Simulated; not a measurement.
# K on Fe(100): change of the work function, part 2 of 7

How does K on the hollow site change the work function of Fe(100) as the layer fills?

Plane-wave DFT, PBE, built-in PAW.

So far: Set-up; The clean slab.

### Step 2. The clean slab (continued)

Running mean over 1.435 Å of the planar mean; the ramp of the sawtooth is left out. The electron's electrostatic potential energy less the Fermi level by z:

| z (Å) | electron's electrostatic potential energy less the Fermi level (eV) |
| --- | --- |
| 4 | 3.83 |
| 6 | 3.79 |
| 8 | -0.871 |
| 10 | -9.60 |
| 12 | -9.56 |
| 14 | -10.5 |
| 16 | 1.87 |
| 18 | 3.84 |
| 20 | 3.86 |

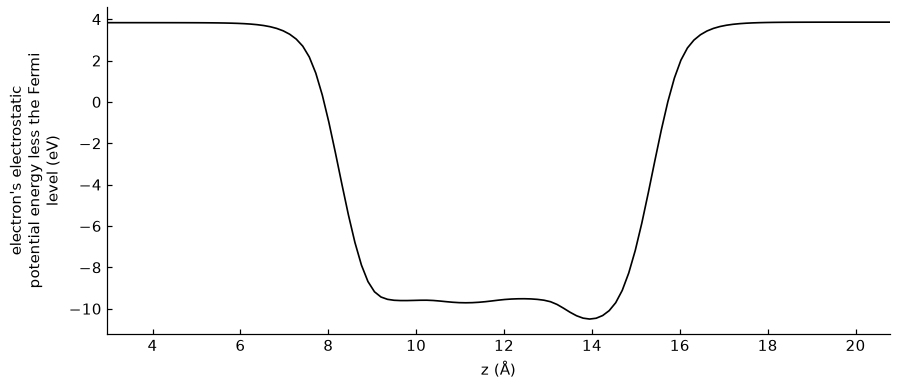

Electron's electrostatic potential energy less the Fermi level against z.

Site moment by atom:

| atom | site moment (μB) |
| --- | --- |
| Fe1 | 2.97 |
| Fe2 | 2.38 |
| Fe3 | 2.50 |
| Fe4 | 2.31 |
| Fe5 | 2.92 |

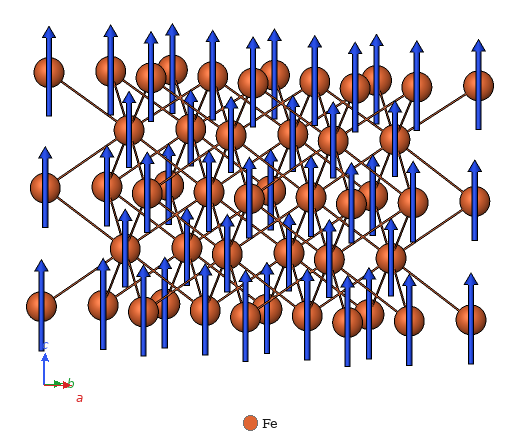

Site moment as arrows, the longest 2.97 μB. Up and down stand for the sign. Arrows give size and sign along the axis of quantisation, drawn up and down the page. 3×2×1 cells are drawn. Some periodic images of atoms are drawn too.

The relaxation took 3 steps and lowered the energy by 0.021 eV; the largest force on the free atoms ends at 0.017 eV/Å.

The work function of the upper face is 3.86 eV.

### Step 3. Adsorbate added, coverage 0.25 ML

System of this step: KFe20 (K/Fe(100)). The cell holds 21 atoms: 20 Fe and 1 K. Cell: a = 5.740 Å, b = 5.740 Å, c = 26.509 Å, α = 90.0°, β = 90.0°, γ = 90.0°. Vacuum lies along c.

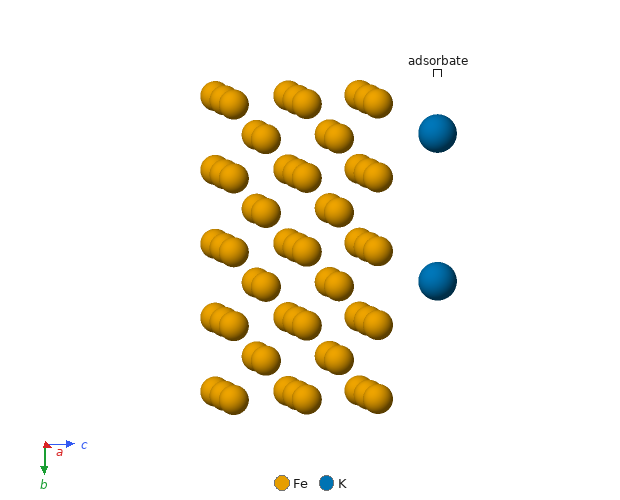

The cell of this step (iron orange, potassium blue). 1×2×1 cells are drawn. Some periodic images of atoms are drawn too.

The clean slab as it ended is repeated in the plane and the adsorbate is set on one face; the cell's size fixes the coverage, and the k-mesh shrinks with it to keep the sampling density about even. Adsorbate and upper layers relax, since the dipole depends on the height.

input.yaml reads:

```yaml
crystal:
  lattice:
    - [5.74, 0.0, 0.0]
    - [0.0, 5.74, 0.0]
    - [0.0, 0.0, 26.508564284]
  atoms:
    - { symbol: Fe, position: [0.0, 0.0, 0.3395129175], spin: 2.97 }
    - { symbol: Fe, position: [0.25, 0.25, 0.3936463661], spin: 2.38 }
    - { symbol: Fe, position: [0.0, 0.0, 0.4471328567], spin: 2.5 }
    - { symbol: Fe, position: [0.25, 0.25, 0.5014069691], spin: 2.31 }
    - { symbol: Fe, position: [0.0, 0.0, 0.5521055225], spin: 2.92 }
    - { symbol: Fe, position: [0.0, 0.5, 0.3395129175], spin: 2.97 }
    - { symbol: Fe, position: [0.25, 0.75, 0.3936463661], spin: 2.38 }
    - { symbol: Fe, position: [0.0, 0.5, 0.4471328567], spin: 2.5 }
    - { symbol: Fe, position: [0.25, 0.75, 0.5014069691], spin: 2.31 }
    - { symbol: Fe, position: [0.0, 0.5, 0.5521055225], spin: 2.92 }
    - { symbol: Fe, position: [0.5, 0.0, 0.3395129175], spin: 2.97 }
    - { symbol: Fe, position: [0.75, 0.25, 0.3936463661], spin: 2.38 }
    - { symbol: Fe, position: [0.5, 0.0, 0.4471328567], spin: 2.5 }
    - { symbol: Fe, position: [0.75, 0.25, 0.5014069691], spin: 2.31 }
    - { symbol: Fe, position: [0.5, 0.0, 0.5521055225], spin: 2.92 }
    - { symbol: Fe, position: [0.5, 0.5, 0.3395129175], spin: 2.97 }
    - { symbol: Fe, position: [0.75, 0.75, 0.3936463661], spin: 2.38 }
    - { symbol: Fe, position: [0.5, 0.5, 0.4471328567], spin: 2.5 }
    - { symbol: Fe, position: [0.75, 0.75, 0.5014069691], spin: 2.31 }
    - { symbol: Fe, position: [0.5, 0.5, 0.5521055225], spin: 2.92 }
    - { symbol: K, position: [0.25, 0.25, 0.6604870825] }
magnetization:
  spin_polarized: true
kpoints:
  mp_grid: { grid: [5, 5, 1] }
hamiltonian:
  xc: pbe
scf:
  occupations: { method: fermi_dirac, width: 0.1 }
  convergence: { dr2_threshold: 1.0e-08 }
efield:
  axis: 3
  dipole_correction: true
  ramp_position: 0.97
  ramp_width: 0.06
relax:
  f_tol: 0.02
  max_steps: 60
  constraints: [{ sites: [0, 1, 5, 6, 10, 11, 15, 16] }]
output:
  bader: true
  dos: { projected: true, e_range: [-8, 4] }
  write_potential: true
  write_density: true
  volumetric_format: npy
  elf: true
```

Launch:

```
$ dft run input.yaml --threads 4 --pin off --max-ram 12288MiB --backend cpu --events-out ev --progress --plain --runs-dir out
```

Numbers of over 12 decimals in the logs are rounded to 6 here.

The program printed:

```text
[...]
Crystal: 21 atoms, lattice volume = 873.394 Å³
Basis set: ecut = 420 eV, 17125 PW (Γ), exchange–correlation on 80×80×360 points (8 copies of the dense FFT grid, shifted against one another)
Bands: 229, of which v1, the nominal top of the filled ones, is band 165 counted from 1 (164 counted from 0)
Symmetry: 8 space group operations
k-points: 6 of 25
[...]
Starting moments: Σ|m| = 52.32 μB on 20 of 21 sites
[...]
SCF iter   1: F=—  HF=-91137.126196 eV  |F-HF|=—  |Δ(HF+E_count)|=         —  Δρ=3.75e-2 (↑1.28e-2 ↓3.75e-2)  dr2=6.91e1  dr2_m=3.07e0  M=51.758 μB ∫|m|=52.300 μB  β_m=1.00  ethr=3.10e-3  p=-0.000 e·Å  D=-2.36e-7 V/Å  ΔV_dip=0.00 eV  dr2_dipole=8.98e-1  V_vac-E_F(+/−)=7.24/7.24 eV  ⟨swp⟩=9.3  Hψ=14232  notcnv=0  defer=162
[...]
SCF iter  17: F=-91137.945288 eV  HF=-91137.945288 eV  |F-HF|=3.06e-10  |Δ(HF+E_count)|=   1.11e-9  Δρ=2.08e-7 (↑2.08e-7 ↓1.83e-7)  dr2=1.76e-9  dr2_m=9.37e-11  M=52.392 μB ∫|m|=54.824 μB  ethr=1.00e-12  p=0.374 e·Å  D=7.76e-2 V/Å  ΔV_dip=-2.06 eV  dr2_dipole=5.09e-11  V_vac-E_F(+/−)=1.79/3.85 eV  ⟨swp⟩=14.8  Hψ=19699  notcnv=0
SCF 1 converged in 17 iterations: F = -91137.945288 eV  dr2 = 1.76e-9
[...]
relax step   1: F+E_penalty+E_count = -91137.94528792 eV  Δ(F+E_penalty+E_count) = +0.000e0 eV  max|allowed force component| = 8.698e-2 eV/Å  Δτ_max = 0.0000 Å  (17 SCF iters, accepted)
[...]
SCF iter  11: F=-91137.949356 eV  HF=-91137.949356 eV  |F-HF|=3.43e-9  |Δ(HF+E_count)|=  9.75e-10  Δρ=4.41e-7 (↑1.21e-7 ↓4.41e-7)  dr2=3.08e-9  dr2_m=3.82e-10  M=52.397 μB ∫|m|=54.834 μB  ethr=1.00e-12  p=0.376 e·Å  D=7.78e-2 V/Å  ΔV_dip=-2.06 eV  dr2_dipole=1.36e-10  V_vac-E_F(+/−)=1.78/3.85 eV  ⟨swp⟩=10.3  Hψ=15266  notcnv=0
SCF 2 converged in 11 iterations: F = -91137.949356 eV  dr2 = 3.08e-9
relax step   2: F+E_penalty+E_count = -91137.94935615 eV  Δ(F+E_penalty+E_count) = -4.068e-3 eV  max|allowed force component| = 7.204e-2 eV/Å  Δτ_max = 0.0179 Å  (11 SCF iters, accepted)
SCF iter   1: F=—  HF=-91137.949028 eV  |F-HF|=—  |Δ(HF+E_count)|=         —  Δρ=1.66e-3 (↑9.00e-4 ↓1.66e-3)  dr2=1.16e-2  dr2_m=1.08e-2  M=52.341 μB ∫|m|=54.792 μB  β_m=1.00  ethr=5.26e-5  p=0.376 e·Å  D=7.78e-2 V/Å  ΔV_dip=-2.06 eV  dr2_dipole=6.89e-4  V_vac-E_F(+/−)=1.78/3.84 eV  ⟨swp⟩=4.8  Hψ=6958  notcnv=0  defer=246
[...]
SCF iter  12: F=-91137.955960 eV  HF=-91137.955960 eV  |F-HF|=1.72e-9  |Δ(HF+E_count)|=   3.93e-9  Δρ=4.15e-7 (↑2.48e-7 ↓4.15e-7)  dr2=2.95e-9  dr2_m=6.01e-10  M=52.323 μB ∫|m|=54.774 μB  ethr=1.28e-12  p=0.380 e·Å  D=7.88e-2 V/Å  ΔV_dip=-2.09 eV  dr2_dipole=3.10e-10  V_vac-E_F(+/−)=1.76/3.84 eV  ⟨swp⟩=11.3  Hψ=17079  notcnv=0
SCF 3 converged in 12 iterations: F = -91137.955960 eV  dr2 = 2.95e-9
[...]
relax step   3: F+E_penalty+E_count = -91137.95596022 eV  Δ(F+E_penalty+E_count) = -6.604e-3 eV  max|allowed force component| = 4.428e-2 eV/Å  Δτ_max = 0.0985 Å  (12 SCF iters, accepted)
SCF iter   1: F=—  HF=-91137.956571 eV  |F-HF|=—  |Δ(HF+E_count)|=         —  Δρ=3.45e-4 (↑2.26e-4 ↓3.45e-4)  dr2=9.70e-4  dr2_m=5.33e-4  M=52.357 μB ∫|m|=54.809 μB  β_m=1.00  ethr=1.09e-6  p=0.380 e·Å  D=7.88e-2 V/Å  ΔV_dip=-2.09 eV  dr2_dipole=1.68e-4  V_vac-E_F(+/−)=1.76/3.85 eV  ⟨swp⟩=3.2  Hψ=6035  notcnv=0  defer=254
[...]
SCF iter  11: F=-91137.956346 eV  HF=-91137.956346 eV  |F-HF|=5.69e-9  |Δ(HF+E_count)|=  5.53e-10  Δρ=6.65e-7 (↑1.64e-7 ↓6.65e-7)  dr2=6.57e-9  dr2_m=1.20e-9  M=52.365 μB ∫|m|=54.818 μB  ethr=1.00e-12  p=0.380 e·Å  D=7.87e-2 V/Å  ΔV_dip=-2.09 eV  dr2_dipole=8.88e-10  V_vac-E_F(+/−)=1.76/3.85 eV  ⟨swp⟩=10.1  Hψ=15819  notcnv=0
SCF 4 converged in 11 iterations: F = -91137.956346 eV  dr2 = 6.57e-9
[...]
relax step   4: F+E_penalty+E_count = -91137.95634638 eV  Δ(F+E_penalty+E_count) = -3.862e-4 eV  max|allowed force component| = 2.477e-3 eV/Å  Δτ_max = 0.0152 Å  (11 SCF iters, accepted)
NSCF: frozen V_eff on 6 k-points
[...]
SCF converged after 11 iterations
Magnetization: 52.3645 μB (190.6823 up, 138.3177 down)
Absolute magnetization: 54.8200 μB (∫|ρ↑−ρ↓|, with the PAW one-centre terms)
[...]
Per-site moments (μB) at R_I (Å): [(2.971379, 1.025266), (2.377408, 1.019180), (2.493280, 1.019180), (2.342286, 1.009323), (2.848281, 0.997706), (2.971379, 1.025266), (2.388190, 1.021914), (2.493280, 1.019180), (2.308927, 1.004508), (2.848281, 0.997706), (2.971379, 1.025266), (2.388190, 1.021914), (2.493280, 1.019180), (2.308927, 1.004508), (2.848281, 0.997706), (2.971379, 1.025266), (2.393435, 1.024640), (2.493280, 1.019180), (2.282579, 0.997706), (2.848281, 0.997706), (-0.00733679, 1.425312)]
Free energy (F): -91137.956346 eV
[...]
Internal energy: -91137.187443 eV  (E = F + TS)
E sigma→0 (E₀):  -91137.571895 eV
Entropy (-TS):   -0.768903 eV (-36.614 meV/atom)
Fermi energy:    3.199504 eV
Dipole field:    D = 0.078654 V/Å  (p = 0.379635 e·Å, saw-weighted, corrected)
Work function:   Φ+ = 1.7597 eV   Φ− = 3.8447 eV
[...]
--- Forces (eV/Å), atoms counted from 1 ---
  atom   1  Fe    -0.00924576    -0.00924576     0.43231967
  atom   2  Fe    -0.00000000    -0.00000000    -0.43450166
  atom   3  Fe     0.00049097     0.00049097    -0.00247740
  atom   4  Fe     0.00000000     0.00000000     0.00082557
  atom   5  Fe     0.00039049     0.00039049     0.00063113
  atom   6  Fe    -0.00924576     0.00924576     0.43231967
  atom   7  Fe    -0.00000000    -0.00000000    -0.43088034
  atom   8  Fe     0.00049097    -0.00049097    -0.00247740
  atom   9  Fe    -0.00000000     0.00000000    -0.00096329
  atom  10  Fe     0.00039049    -0.00039049     0.00063113
  atom  11  Fe     0.00924576    -0.00924576     0.43231967
  atom  12  Fe    -0.00000000     0.00000000    -0.43088034
  atom  13  Fe    -0.00049097     0.00049097    -0.00247740
  atom  14  Fe     0.00000000     0.00000000    -0.00096329
  atom  15  Fe    -0.00039049     0.00039049     0.00063113
  atom  16  Fe     0.00924576     0.00924576     0.43231967
  atom  17  Fe    -0.00000000     0.00000000    -0.42417717
  atom  18  Fe    -0.00049097    -0.00049097    -0.00247740
  atom  19  Fe    -0.00000000     0.00000000    -0.00118537
  atom  20  Fe    -0.00039049    -0.00039049     0.00063113
  atom  21  K      0.00000000     0.00000000     0.00088669
  max |Σ_I F_I| component: 5.44e-5 eV/Å
--- Band table (eV; the first three rows and the last of 12) ---
  k-point 0 ↑: bands = [... 161 lower, 1.8523, 1.8962, 1.9035, 1.9525, 1.9525, 2.0880, 2.1274, 2.1657, ... 60 higher]
  k-point 1 ↑: bands = [... 161 lower, 1.8902, 1.9049, 1.9169, 1.9331, 2.0220, 2.0622, 2.0623, 2.1096, ... 60 higher]
  k-point 2 ↑: bands = [... 161 lower, 1.8229, 1.8365, 1.8481, 1.8748, 1.9081, 1.9436, 1.9640, 2.0108, ... 60 higher]
  k-point 5 ↓: bands = [... 161 lower, 4.5901, 4.5932, 4.6336, 4.6634, 4.6734, 4.6827, 4.6841, 4.7194, ... 60 higher]
--- Relaxed structure (4 steps of the walk, 4 accepted, 0 SCFs on fresh bases) ---
  F+E_penalty+E_count = -91137.95634638 eV   max|allowed force component| = 2.477e-3 eV/Å
  atoms:
    - { symbol: Fe, position: [0.0, 0.0, 0.339513] }
    - { symbol: Fe, position: [0.25, 0.25, 0.3936463661] }
    - { symbol: Fe, position: [0.000995261, 0.000995261, 0.447246] }
    - { symbol: Fe, position: [0.25, 0.25, 0.502640] }
    - { symbol: Fe, position: [-0.00437747, -0.00437747, 0.552159] }
    - { symbol: Fe, position: [0.0, 0.5, 0.339513] }
    - { symbol: Fe, position: [0.25, 0.75, 0.3936463661] }
    - { symbol: Fe, position: [0.000995261, 0.499005, 0.447246] }
    - { symbol: Fe, position: [0.25, 0.75, 0.501402] }
    - { symbol: Fe, position: [-0.00437747, 0.504377, 0.552159] }
    - { symbol: Fe, position: [0.5, 0.0, 0.339513] }
    - { symbol: Fe, position: [0.75, 0.25, 0.3936463661] }
    - { symbol: Fe, position: [0.499005, 0.000995261, 0.447246] }
    - { symbol: Fe, position: [0.75, 0.25, 0.501402] }
    - { symbol: Fe, position: [0.504377, -0.00437747, 0.552159] }
    - { symbol: Fe, position: [0.5, 0.5, 0.339513] }
    - { symbol: Fe, position: [0.75, 0.75, 0.3936463661] }
    - { symbol: Fe, position: [0.499005, 0.499005, 0.447246] }
    - { symbol: Fe, position: [0.75, 0.75, 0.500510] }
    - { symbol: Fe, position: [0.504377, 0.504377, 0.552159] }
    - { symbol: K, position: [0.25, 0.25, 0.656669] }
--- Bader charges: 21 sites ---
  site symbol  charge [e]  shift [e]    m [muB]
     0     Fe      0.0562     0.0001     3.1102
     1     Fe     -0.0724     0.0000     2.3201
     2     Fe      0.0319     0.0001     2.4563
     3     Fe     -0.0740     0.0001     2.2926
     4     Fe     -0.0915     0.0000     2.9487
     5     Fe      0.0562     0.0001     3.1102
     6     Fe     -0.0680     0.0000     2.3304
     7     Fe      0.0319     0.0001     2.4563
     8     Fe     -0.0792     0.0001     2.2597
     9     Fe     -0.0915     0.0000     2.9487
    10     Fe      0.0562     0.0001     3.1102
    11     Fe     -0.0680     0.0000     2.3304
    12     Fe      0.0320     0.0001     2.4563
    13     Fe     -0.0792     0.0001     2.2597
    14     Fe     -0.0915     0.0000     2.9487
    15     Fe      0.0562     0.0001     3.1102
    16     Fe     -0.0655     0.0000     2.3352
    17     Fe      0.0320     0.0001     2.4563
    18     Fe     -0.0892     0.0001     2.2334
    19     Fe     -0.0915     0.0000     2.9487
    20      K      0.6092     0.0000    -0.0577
  estimated error of the sums over rays = 7.8e-4 e
```

Elapsed: 12 min, on 4 threads of Arm Neoverse V1, shared host; peak memory 5.1 GiB.

Relaxation path:

| step | energy less that of the first step (eV) | largest force component (eV/Å) |
| --- | --- | --- |
| 1 | 0.0000 | 0.0870 |
| 2 | -0.0041 | 0.0720 |
| 3 | -0.0107 | 0.0443 |
| 4 | -0.0111 | 0.0025 |

The run keeps the 8 symmetry operations that it works with, so distortions that break them were not tested.

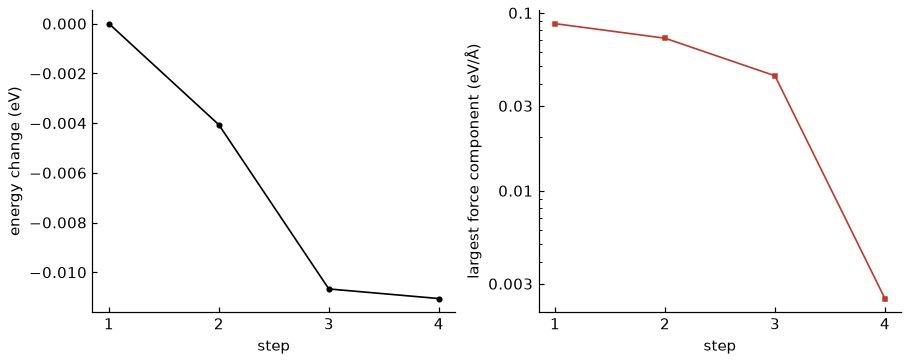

Energy and largest force along the relaxation.

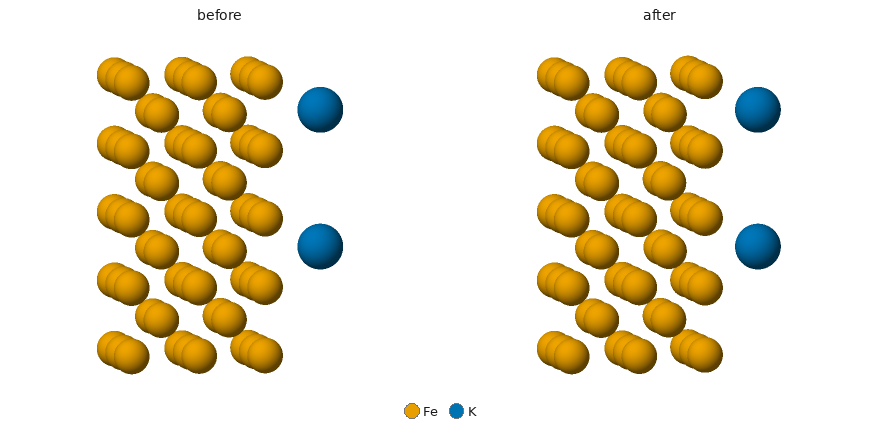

The structure before and after the relaxation, drawn at the same scale.

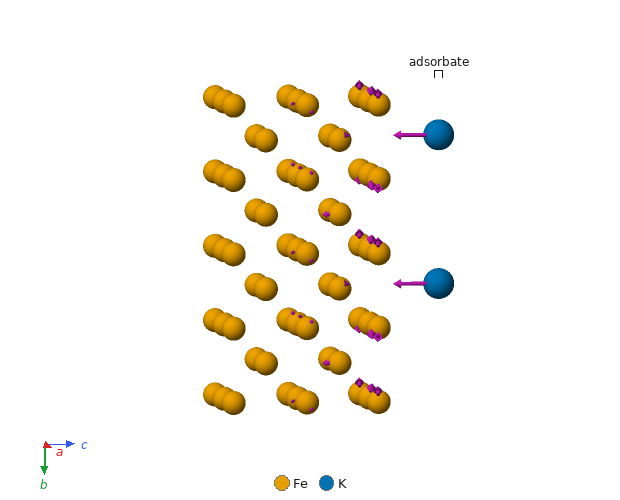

Displacements in the relaxation, exaggerated; the longest in the cell stands for 0.10 Å. 1×2×1 cells are drawn. Some periodic images of atoms are drawn too.

The atoms that moved most (Å):

| atom | dx | dy | dz | length |
| --- | --- | --- | --- | --- |
| K21 | 0.000 | 0.000 | -0.101 | 0.101 |
| Fe20 | 0.025 | 0.025 | 0.001 | 0.036 |
| Fe15 | 0.025 | -0.025 | 0.001 | 0.036 |
| Fe10 | -0.025 | 0.025 | 0.001 | 0.036 |
| Fe5 | -0.025 | -0.025 | 0.001 | 0.036 |
| Fe4 | 0.000 | 0.000 | 0.033 | 0.033 |
| Fe19 | 0.000 | 0.000 | -0.024 | 0.024 |
| Fe3 | 0.006 | 0.006 | 0.003 | 0.009 |

The relaxed structure:

```
Fe K
1.0
     5.74000    0.00000    0.00000
     0.00000    5.74000    0.00000
     0.00000    0.00000   26.50856
Fe K
20 1
Cartesian
  0.0000 0.0000 9.0000
  1.4350 1.4350 10.4350
  0.0057 0.0057 11.8559
  1.4350 1.4350 13.3243
  -0.0251 -0.0251 14.6369
  0.0000 2.8700 9.0000
  1.4350 4.3050 10.4350
  0.0057 2.8643 11.8559
  1.4350 4.3050 13.2915
  -0.0251 2.8951 14.6369
  2.8700 0.0000 9.0000
  4.3050 1.4350 10.4350
  2.8643 0.0057 11.8559
  4.3050 1.4350 13.2915
  2.8951 -0.0251 14.6369
  2.8700 2.8700 9.0000
  4.3050 4.3050 10.4350
  2.8643 2.8643 11.8559
  4.3050 4.3050 13.2678
  2.8951 2.8951 14.6369
  1.4350 1.4350 17.4074
```

Numbers from this step:

| Quantity | Value |
| --- | --- |
| energy at zero smearing | -91137.5719 eV |
| total moment | 52.36 μB |
| work function, upper face | 1.760 eV |
| work function, lower face | 3.845 eV |
| dipole along the normal | 0.3796 e·Å |
| step between the vacuum levels | -2.085 eV |

Running mean over 1.435 Å of the planar mean; the ramp of the sawtooth is left out. Electron's electrostatic potential energy less the Fermi level against z:

| z (Å) | electron's electrostatic potential energy less the Fermi level (eV) |
| --- | --- |
| 4 | 3.84 |
| 6 | 3.80 |
| 8 | -0.879 |
| 10 | -9.59 |
| 12 | -9.56 |
| 14 | -10.5 |
| 16 | 1.23 |
| 18 | -0.293 |
| 20 | 1.63 |
| 22 | 1.75 |

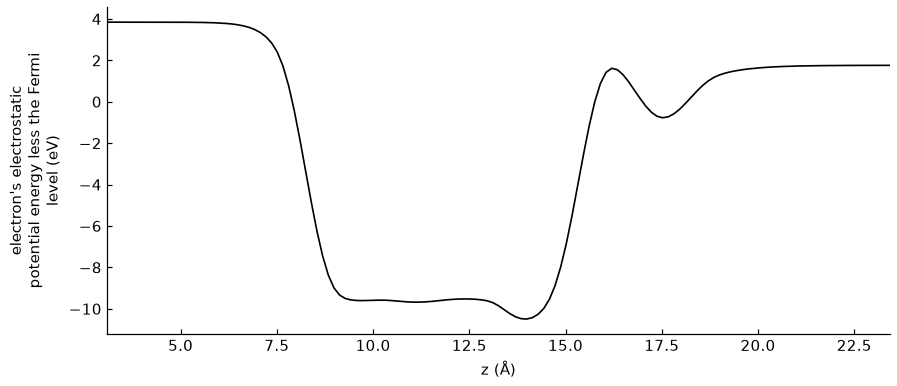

Electron's electrostatic potential energy less the Fermi level against z.

(Part 2 of 7 ends here.)

[Logs are printed without paths, hosts, clocks, repeated set-up lines and the standing remarks that a program may print on its own settings, such as how far it seeks lower states.]

[Hosts, paths, dates, database ids (printed as entryN), source tags and the programs' standing remarks are cut or masked in the printed files.]

[Maps of the electrostatic potential energy from the program leave out the sawtooth potential of an applied field or a dipole correction, so their vacuum need not be flat; planar profiles and work functions include it.]
